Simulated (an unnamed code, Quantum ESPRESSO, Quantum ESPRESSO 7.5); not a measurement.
**honeycomb PN, layer by layer**

What does each added layer of honeycomb PN bring in screening, and what does it do to the gap?

Method: plane-wave DFT, PBE, GBRV ultrasoft pseudopotentials (geometry by the unnamed code with PAW datasets; geometry under PBE and PBE-D3(BJ)), in Quantum ESPRESSO 7.5.

## 1. Set-up

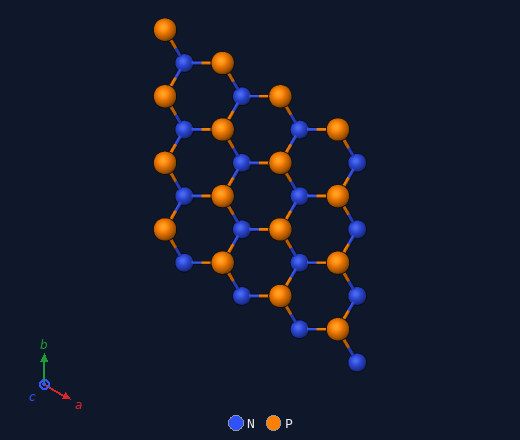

The starting structure, seen from above (nitrogen blue, phosphorus orange). 4×4×1 cells are drawn.

The cell holds 2 atoms: 1 N and 1 P. Cell: a = 2.730 Å, b = 2.730 Å, c = 17.860 Å, α = 90.0°, β = 90.0°, γ = 120.0°. It derives from PN. Vacuum lies along c.

This sheet is a model structure: its symmetry is held, and its stability is not tested here.

## 2. Geometry from the unnamed code, 1 layer

The geometry comes first, from a plane-wave PAW code, so that the later runs on this slab share one structure.

input.yaml reads:

```yaml
crystal:
  lattice:
    - [2.73, 0.0, 0.0]
    - [-1.365, 2.3642493523, 0.0]
    - [0.0, 0.0, 17.86]
  atoms:
    - { symbol: "N", position: [0.6666666667, 0.3333333333, 0.4759238522] }
    - { symbol: P, position: [0.3333333333, 0.6666666667, 0.5240761478] }
kpoints:
  mp_grid: { grid: [12, 12, 1] }
hamiltonian:
  xc: pbe
scf:
  occupations: { method: fermi_dirac, width: 0.05 }
  convergence: { dr2_threshold: 1.0e-08 }
efield:
  axis: 3
  dipole_correction: true
  ramp_position: 0.97
  ramp_width: 0.04
relax:
  f_tol: 0.01
  cell: { fix: [c, alpha, beta] }
output:
  write_potential: true
  write_density: true
  volumetric_format: npy
```

Launch:

```sh
dft run input.yaml --threads 2 --pin off --max-ram 4096MiB --backend cpu --events-out ev --progress --plain --runs-dir out
```

Numbers of over 12 decimals in the logs are rounded to 6 here.

What it wrote:

```text
Warning: relax.cell: scf.convergence.dr2_threshold = 1e-8 eV is looser than the 2e-10 eV advised for a relaxation that steers and ends on the stress (1e-10 eV for each atom of the cell: 2). What an SCF threshold leaves in a stress goes as its square root, and in the free energy as the threshold itself, and one threshold admits the most on a small cell: [figures from the program's tests cut] Set scf.convergence.dr2_threshold to 2e-10 eV or tighter. The threshold is an SCF's pass mark: one that does not reach it within its budget of iterations ends unconverged, or closes short of it on a stop that the run arms, and scf.convergence.dr2_threshold's page says what that costs each kind of run
Engine: dft, aarch64-unknown-linux-gnu
Pseudopotentials: kind: paw
Pseudopotential: N, paw, valence charge 5, recommended cutoff 420 eV (normal), N.paw
Pseudopotential: P, paw, valence charge 5, recommended cutoff 420 eV (normal), P.paw
Functional definition: PBE
  parameter kappa = 0.804
  parameter beta = 0.066725
  exchange = pbe_x(kappa = kappa, mu = beta*pi^2/3)
  correlation = pbe_c(beta = beta)
Crystal: 2 atoms, lattice volume = 115.276 Å³
Basis set: ecut = 420 eV, 2273 PW (Γ), exchange–correlation on 40×40×240 points (8 copies of the dense FFT grid, shifted against one another)
Bands: 9, of which v1, the nominal top of the filled ones, is band 5 counted from 1 (4 counted from 0)
Symmetry: 6 space group operations
Space group: P3m1 (ITA 156), of the structure as read, at distance tolerance 4.9e-5 Å
k-points: 19 of 144 (time reversal used)
Non-local potential: N, projectors of the file, l = 0: 2, l = 1: 2, l = 2: 1
Non-local potential: P, projectors of the file, l = 0: 2, l = 1: 2, l = 2: 2
PAW form: soft (Blöchl's): semilocal exchange-correlation on the pseudo side does not see the compensation charge
PAW one-centre angular grid: N, 110 points (default); XC on 64 Gauss nodes
PAW one-centre angular grid: P, 110 points (default); XC on 64 Gauss nodes
Initial density: superposition of atomic densities (neutral atoms: chi_scale 0, normalization atom), corrected by the library's trained network
Initial wavefunctions: pseudopotential atomic-orbital guess
Functional: x = pbe(κ = 0.804, μ = 0.219515), c = pbe(β = 0.066725)
SCF iter   1: F=—  HF=-1139.084359 eV  |F-HF|=—  |Δ(HF+E_count)|=         —  Δρ=5.27e-3  dr2=5.33e-2  ethr=1.77e-3  p=0.051 e·Å  D=8.02e-2 V/Å  ΔV_dip=-1.43 eV  dr2_dipole=7.79e-3  V_vac-E_F(+/−)=5.14/6.57 eV  ⟨swp⟩=8.2  Hψ=1800  notcnv=0
efield: sawtooth ramp at fractional position 0.9700 (set: `efield.ramp_position`, or a place that a band, a saddle search or an elastic batch's reference lends), width 0.0400; the density the first Hamiltonian is built on has a dipole p = 0.051 e·Å; the dipole correction subtracts the counter field D = 8.02e-2 V/Å, which shifts the + side's vacuum level by -1.43 eV against the − side's; the planar-averaged density in the ramp window peaks in size at 7.5e-5 e/Å³
preconditioner: auto → none  [insulator: Δε(μ)=1.846 eV  Ē_g=13.854 eV  σ=0.050 eV  W_gap=1.00  n_scr=10 (ndim 8)  ℏωp=10.9 eV  f_vac=0.723  D(μ)=0.00/eV (n_scr^D=0)  ε∞_Penn≈1.6]
SCF iter   2: F=—  HF=-1139.096596 eV  |F-HF|=—  |Δ(HF+E_count)|=   1.22e-2  Δρ=6.33e-3  dr2=1.17e-1  ethr=5.33e-4  p=0.001 e·Å  D=2.02e-3 V/Å  ΔV_dip=-0.04 eV  dr2_dipole=1.44e-2  V_vac-E_F(+/−)=6.08/6.12 eV  ⟨swp⟩=4.4  Hψ=569  notcnv=0
SCF iter   3: F=—  HF=-1139.074388 eV  |F-HF|=—  |Δ(HF+E_count)|=   2.22e-2  Δρ=1.96e-3  dr2=4.49e-3  ethr=5.33e-4  p=0.024 e·Å  D=3.77e-2 V/Å  ΔV_dip=-0.67 eV  dr2_dipole=2.02e-4  V_vac-E_F(+/−)=5.71/6.38 eV  ⟨swp⟩=3.2  Hψ=382  notcnv=0
SCF iter   4: F=—  HF=-1139.074510 eV  |F-HF|=—  |Δ(HF+E_count)|=   1.22e-4  Δρ=4.41e-4  dr2=1.51e-4  ethr=4.49e-5  p=0.025 e·Å  D=3.92e-2 V/Å  ΔV_dip=-0.70 eV  dr2_dipole=6.94e-6  V_vac-E_F(+/−)=5.71/6.41 eV  ⟨swp⟩=2.9  Hψ=356  notcnv=0
SCF iter   5: F=—  HF=-1139.074633 eV  |F-HF|=—  |Δ(HF+E_count)|=   1.23e-4  Δρ=1.01e-4  dr2=1.45e-5  ethr=1.51e-6  p=0.024 e·Å  D=3.76e-2 V/Å  ΔV_dip=-0.67 eV  dr2_dipole=1.21e-6  V_vac-E_F(+/−)=5.74/6.41 eV  ⟨swp⟩=2.5  Hψ=333  notcnv=0
SCF iter   6: F=—  HF=-1139.074620 eV  |F-HF|=—  |Δ(HF+E_count)|=   1.35e-5  Δρ=2.11e-5  dr2=4.13e-7  ethr=1.45e-7  p=0.024 e·Å  D=3.78e-2 V/Å  ΔV_dip=-0.68 eV  dr2_dipole=4.67e-8  V_vac-E_F(+/−)=5.74/6.41 eV  ⟨swp⟩=2.5  Hψ=269  notcnv=0
SCF iter   7: F=—  HF=-1139.074620 eV  |F-HF|=—  |Δ(HF+E_count)|=   4.24e-7  Δρ=6.59e-6  dr2=8.05e-8  ethr=4.13e-9  p=0.024 e·Å  D=3.80e-2 V/Å  ΔV_dip=-0.68 eV  dr2_dipole=9.67e-9  V_vac-E_F(+/−)=5.73/6.41 eV  ⟨swp⟩=2.8  Hψ=312  notcnv=0
SCF iter   8: F=-1139.074620 eV  HF=-1139.074620 eV  |F-HF|=4.15e-9  |Δ(HF+E_count)|=   1.23e-8  Δρ=8.58e-7  dr2=6.42e-10  ethr=1.00e-10  p=0.024 e·Å  D=3.79e-2 V/Å  ΔV_dip=-0.68 eV  dr2_dipole=3.27e-11  V_vac-E_F(+/−)=5.73/6.41 eV  ⟨swp⟩=9.1  Hψ=1195  notcnv=0
SCF 1 converged in 8 iterations: F = -1139.074620 eV  dr2 = 6.42e-10
  greatest PAW one-centre occupation: 0.811 electrons in one spin orbital (limit 2), on the N atom at site 0 (counted from 0), in its partial waves of l = 0
relax step   1: F+E_penalty+E_count = -1139.07461995 eV  Δ(F+E_penalty+E_count) = +0.000e0 eV  max|allowed force component| = 1.398e-1 eV/Å  Δτ_max = 0.0000 Å  P = +0.041 GPa  Ω = 115.276 Å³  fix = [c, alpha, beta]  reactions: c +0.156 GPa  (8 SCF iters, accepted)
Crystal: 2 atoms, lattice volume = 114.948 Å³
Initial density: handed on by an earlier stage of this run
Initial wavefunctions: those handed on with the density
iter 1 solved again at ethr=3.00e-6 eV; its pass at ethr=3.10e-3 eV (dr2=3.00e-4 eV) is discarded
SCF iter   1: F=—  HF=-1139.075358 eV  |F-HF|=—  |Δ(HF+E_count)|=         —  Δρ=3.71e-4  dr2=3.13e-4  ethr=3.00e-6  p=0.024 e·Å  D=3.79e-2 V/Å  ΔV_dip=-0.68 eV  dr2_dipole=4.05e-5  V_vac-E_F(+/−)=5.75/6.42 eV  ⟨swp⟩=2.5  Hψ=1580  notcnv=0
efield: sawtooth ramp at fractional position 0.9700 (set: `efield.ramp_position`, or a place that a band, a saddle search or an elastic batch's reference lends), width 0.0400; the density the first Hamiltonian is built on has a dipole p = 0.024 e·Å; the dipole correction subtracts the counter field D = 3.79e-2 V/Å, which shifts the + side's vacuum level by -0.68 eV against the − side's; the planar-averaged density in the ramp window peaks in size at 6.9e-7 e/Å³
preconditioner: auto → none  [insulator: Δε(μ)=1.819 eV  Ē_g=14.017 eV  σ=0.050 eV  W_gap=1.00  n_scr=10 (ndim 8)  ℏωp=11.0 eV  f_vac=0.724  D(μ)=0.00/eV (n_scr^D=0)  ε∞_Penn≈1.6]
[...]
preconditioner: auto → none  [insulator: Δε(μ)=1.824 eV  Ē_g=13.999 eV  σ=0.050 eV  W_gap=1.00  n_scr=10 (ndim 8)  ℏωp=10.9 eV  f_vac=0.724  D(μ)=0.00/eV (n_scr^D=0)  ε∞_Penn≈1.6]
SCF iter   2: F=—  HF=-1139.075244 eV  |F-HF|=—  |Δ(HF+E_count)|=   2.46e-5  Δρ=5.41e-5  dr2=6.51e-6  ethr=9.89e-8  p=0.026 e·Å  D=4.03e-2 V/Å  ΔV_dip=-0.72 eV  dr2_dipole=7.02e-7  V_vac-E_F(+/−)=5.72/6.44 eV  ⟨swp⟩=2.0  Hψ=259  notcnv=0
SCF iter   3: F=—  HF=-1139.075243 eV  |F-HF|=—  |Δ(HF+E_count)|=   8.04e-7  Δρ=2.84e-5  dr2=2.14e-6  ethr=6.51e-8  p=0.026 e·Å  D=4.07e-2 V/Å  ΔV_dip=-0.73 eV  dr2_dipole=2.68e-7  V_vac-E_F(+/−)=5.71/6.44 eV  ⟨swp⟩=2.6  Hψ=249  notcnv=0
SCF iter   4: F=—  HF=-1139.075243 eV  |F-HF|=—  |Δ(HF+E_count)|=   3.46e-7  Δρ=1.16e-5  dr2=2.41e-7  ethr=2.14e-8  p=0.026 e·Å  D=4.06e-2 V/Å  ΔV_dip=-0.72 eV  dr2_dipole=2.61e-8  V_vac-E_F(+/−)=5.72/6.44 eV  ⟨swp⟩=1.3  Hψ=188  notcnv=0
SCF iter   5: F=-1139.075243 eV  HF=-1139.075243 eV  |F-HF|=5.34e-9  |Δ(HF+E_count)|=   2.34e-8  Δρ=2.40e-6  dr2=8.08e-9  ethr=1.00e-10  p=0.026 e·Å  D=4.05e-2 V/Å  ΔV_dip=-0.72 eV  dr2_dipole=7.32e-10  V_vac-E_F(+/−)=5.72/6.44 eV  ⟨swp⟩=9.2  Hψ=1200  notcnv=0
SCF 3 converged in 5 iterations: F = -1139.075243 eV  dr2 = 8.08e-9
relax step   3: F+E_penalty+E_count = -1139.07524310 eV  Δ(F+E_penalty+E_count) = -8.011e-7 eV  max|allowed force component| = 1.391e-2 eV/Å  Δτ_max = 0.0003 Å  P = +0.030 GPa  Ω = 115.021 Å³  energy of the carried Pulay correction = +1.309e-4 eV  fix = [c, alpha, beta]  reactions: c +0.007 GPa  (5 SCF iters, accepted)
[...]
relax step   4: F+E_penalty+E_count = -1139.07521284 eV  Δ(F+E_penalty+E_count) = +3.026e-5 eV  max|allowed force component| = 7.825e-5 eV/Å  Δτ_max = 0.0002 Å  P = -0.003 GPa  Ω = 115.108 Å³  energy of the carried Pulay correction = +8.610e-5 eV  fix = [c, alpha, beta]  reactions: c -0.010 GPa  (5 SCF iters, accepted)
Initial wavefunctions: pseudopotential atomic-orbital guess (no wavefunctions were taken with the density)
iter 1 solved again at ethr=1.64e-6 eV; its pass at ethr=3.10e-3 eV (dr2=1.64e-4 eV) is discarded
SCF iter   1: F=—  HF=-1139.075170 eV  |F-HF|=—  |Δ(HF+E_count)|=         —  Δρ=4.24e-6  dr2=1.75e-8  ethr=1.64e-6  p=0.026 e·Å  D=4.07e-2 V/Å  ΔV_dip=-0.73 eV  dr2_dipole=1.16e-9  V_vac-E_F(+/−)=5.71/6.44 eV  ⟨swp⟩=3.3  Hψ=2394  notcnv=0
efield: sawtooth ramp at fractional position 0.9700 (set: `efield.ramp_position`, or a place that a band, a saddle search or an elastic batch's reference lends), width 0.0400; the density the first Hamiltonian is built on has a dipole p = 0.026 e·Å; the dipole correction subtracts the counter field D = 4.07e-2 V/Å, which shifts the + side's vacuum level by -0.73 eV against the − side's; the planar-averaged density in the ramp window peaks in size at 6.7e-7 e/Å³
eigensolver tolerance schedule: the retry pair's looser diagonalisation over-reported the residual by 9382.49 of it (diagonalisation noise at an unbounded share of the residual, at the tolerance the schedule requests for it); recorded, not acted on — ethr = c·dr2/N_el stays at c = 1.0e-1
preconditioner: auto → none  [insulator: Δε(μ)=1.823 eV  Ē_g=13.990 eV  σ=0.050 eV  W_gap=1.00  n_scr=10 (ndim 8)  ℏωp=10.9 eV  f_vac=0.724  D(μ)=0.00/eV (n_scr^D=0)  ε∞_Penn≈1.6]
SCF iter   2: F=—  HF=-1139.075149 eV  |F-HF|=—  |Δ(HF+E_count)|=   2.10e-5  Δρ=5.47e-6  dr2=6.77e-8  ethr=1.75e-10  p=0.026 e·Å  D=4.07e-2 V/Å  ΔV_dip=-0.73 eV  dr2_dipole=7.55e-9  V_vac-E_F(+/−)=5.71/6.44 eV  ⟨swp⟩=4.2  Hψ=437  notcnv=0
SCF iter   3: F=-1139.075149 eV  HF=-1139.075149 eV  |F-HF|=5.80e-10  |Δ(HF+E_count)|=   1.20e-8  Δρ=1.56e-6  dr2=1.02e-9  ethr=1.00e-10  p=0.026 e·Å  D=4.07e-2 V/Å  ΔV_dip=-0.73 eV  dr2_dipole=1.41e-11  V_vac-E_F(+/−)=5.71/6.44 eV  ⟨swp⟩=10.4  Hψ=1513  notcnv=0
SCF 5 converged in 3 iterations: F = -1139.075149 eV  dr2 = 1.02e-9
relax step   5: F+E_penalty+E_count = -1139.07514875 eV  Δ(F+E_penalty+E_count) = +6.410e-5 eV  max|allowed force component| = 4.408e-5 eV/Å  Δτ_max = 0.0000 Å  P = -0.004 GPa  Ω = 115.108 Å³  fix = [c, alpha, beta]  reactions: c -0.001 GPa  stress off target by 6.13e-3 GPa on what of the cell is left free  SCF on the basis re-selected at this cell (its energy is not comparable with the rows above)  (3 SCF iters)
basis re-selected at this cell: Δ(F+E_penalty+E_count) = +6.410e-5 eV, ΔP = -0.001 GPa vs the last step (what re-selecting the basis moved, of the pressure what is left beyond the Pulay correction that the steps carried, after the strain that the cell walked since its last selection, with what the two solves' SCF thresholds leave and, on support functions, any second-order correction that the steps lacked; it is no m [...]
WARN: The output density's exchange-correlation potential varies sharply where the density is thin. Do not read a vacuum level from v_tot or v_xc, or from such a field of the output density. On a cell that repeats whose density bears no net charge and no dipole along the vacuum's axis use v_es (v_loc + v_h of the components); under efield.dipole_correction with no amplitude use v_es + v_field, which holds any externa [...]
SCF converged after 3 iterations
Free energy (F): -1139.075149 eV
Harris-Foulkes:  -1139.075149 eV  (|F-HF|=5.80e-10)
Internal energy: -1139.075149 eV  (E = F + TS)
E sigma→0 (E₀):  -1139.075149 eV
Fermi energy:    -3.028699 eV
Dipole field:    D = 0.040735 V/Å  (p = 0.025913 e·Å, saw-weighted, corrected)
Work function:   Φ+ = 5.7142 eV   Φ− = 6.4417 eV
Levels:          The Fermi level and band energies are counted from a zero that moves with the ramp; work functions are not
--- Per-component energies (eV) ---
  E_band       = -112.710639
  E_kinetic    = 202.547574
  E_local      = -3395.516218  (includes V_loc(G=0)·N_el)
  E_nonlocal   = 78.942165
  E_hartree    = 1582.506005
  E_xc         = -121.846170
  E_vxc        = -137.487105  (∫ρ·V_xc dr)
  E_paw        = -696.103685  (= ΣΔE_a)
  E_vpaw       = -26.138028  (= ΣTr[D̂ρ^β])
  E_aug_tail   = 0.000093  (compensation charges beyond the density's cutoff)
  E_efield     = 0.000528  (sawtooth field / dipole correction)
  E_vefield    = -0.071697  (∫n·V_field dr)
  E_ewald      = 1210.394559
  E_smearing   = -0.000000  (= −TS)
  E_closure    = -0.000000  (closes the sum)
  Σ components = -1139.075149   (vs F -1139.075149, Δ=0.00e0)
--- Forces (eV/Å), atoms counted from 1 ---
  atom   1  N      0.00000000     0.00000000    -0.00004759
  atom   2  P      0.00000000    -0.00000000     0.00004057
  max |Σ_I F_I| component: 7.03e-6 eV/Å
--- Stress (GPa, compression-positive) ---
       -0.006133       0.000000       0.000000
        0.000000      -0.006133       0.000000
       -0.000000       0.000000      -0.000616
  P = ⅓ Tr σ = -0.0043 GPa (-0.043 kbar)
--- Band table (eV; the first three rows and the last of 19) ---
  k-point 0: bands = ["-23.5499", "-11.8397", "-6.3527", "-6.3527", "-4.7387", "0.6852", "2.3587", "2.7861", "2.7861"]
  k-point 1: bands = ["-23.4082", "-11.7158", "-7.1411", "-6.5392", "-4.5814", "1.1135", "2.2710", "2.6711", "3.0267"]
  k-point 2: bands = ["-22.9896", "-11.4049", "-8.7621", "-6.9979", "-4.3141", "0.8338", "2.3112", "3.3802", "3.5377"]
  k-point 18: bands = ["-19.4896", "-14.5358", "-12.2536", "-6.8074", "-4.8403", "-1.5866", "2.0948", "5.8175", "8.0665"]
--- Relaxed structure (4 steps of the walk, 4 accepted, 1 SCFs on fresh bases) ---
  F+E_penalty+E_count = -1139.07514875 eV   max|allowed force component| = 4.408e-5 eV/Å   (the final SCF, on the basis selected at the relaxed cell)
  cell:  # Å, volume = 115.1081 Å³
    - [2.728016, 0, 0]
    - [-1.364008, 2.362531, 0]
    - [0, 0, 17.86]
  atoms:
    - { symbol: N, position: [0.666667, 0.333333, 0.475725] }
    - { symbol: P, position: [0.333333, 0.666667, 0.524275] }
```

Run time: 4.5 s. Hardware: 2 threads of Arm Neoverse V2, shared host; peak memory 0.34 GiB.

Relaxation path:

| step | energy less that of the first step (eV) | largest force component (eV/Å) | pressure (GPa) | volume (Å³) |
| --- | --- | --- | --- | --- |
| 1 | 0.0000 | 0.1398 | 0.04 | 115.28 |
| 2 | -0.0006 | 0.0285 | 0.06 | 114.95 |
| 3 | -0.0006 | 0.0139 | 0.03 | 115.02 |
| 4 | -0.0006 | 0.0001 | 0.00 | 115.11 |
| 5* | -0.0005 | 0.0000 | 0.00 | 115.11 |

Relaxation steps marked * repeat the geometry before them on a plane-wave basis chosen anew for their cell, so energy and pressure can jump there.

Forces are held to the 6 operations that the run works with; a distortion that breaks them can't arise in this run.

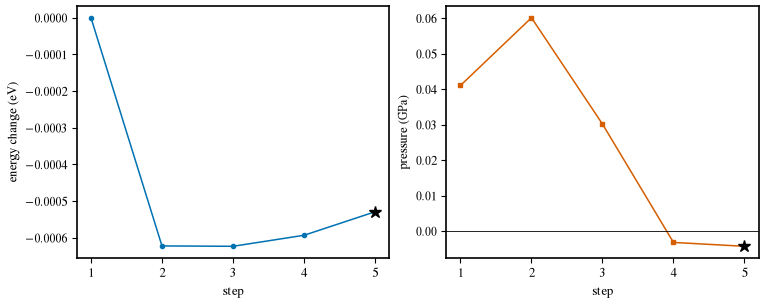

Energy and pressure along the relaxation. Stars mark steps on a basis chosen anew.

```csv
cell as run,before,after,change
a (Å),2.730,2.728,-0.1 %
b (Å),2.730,2.728,-0.1 %
```

The relaxed structure:

```cif
data_structure
_symmetry_space_group_name_H-M 'P 1'
_symmetry_Int_Tables_number 1
_cell_length_a 2.7280
_cell_length_b 2.7280
_cell_length_c 17.8600
_cell_angle_alpha 90.000
_cell_angle_beta 90.000
_cell_angle_gamma 120.000
_cell_volume 115.11
loop_
_atom_site_label
_atom_site_type_symbol
_atom_site_fract_x
_atom_site_fract_y
_atom_site_fract_z
_atom_site_occupancy
N1 N 0.66667 0.33333 0.47572 1
P2 P 0.33333 0.66667 0.52428 1
```

Read from the output:

| Quantity | Value |
| --- | --- |
| free energy | -1139.0751 eV |
| Fermi energy | -3.029 eV |
| gap by band count | 1.823 eV |
| symmetry operations | 6 |
| dipole along the normal | 0.02591 e·Å |
| vacuum level at the upper face over a Fermi level inside the gap | 5.714 eV |
| vacuum level at the lower face over a Fermi level inside the gap | 6.442 eV |

(Continued in part 2 of 7.)

[Logs are printed without paths, hosts, clocks, repeated set-up lines and the standing remarks that a program may print on its own settings, such as how far it seeks lower states.]

[Hosts, paths, dates, database ids (printed as entryN), source tags and the programs' standing remarks are cut or masked in the printed files.]

[Maps of the electrostatic potential energy from the unnamed code leave out the sawtooth potential of an applied field or a dipole correction, so their vacuum need not be flat; planar profiles and work functions include it.]
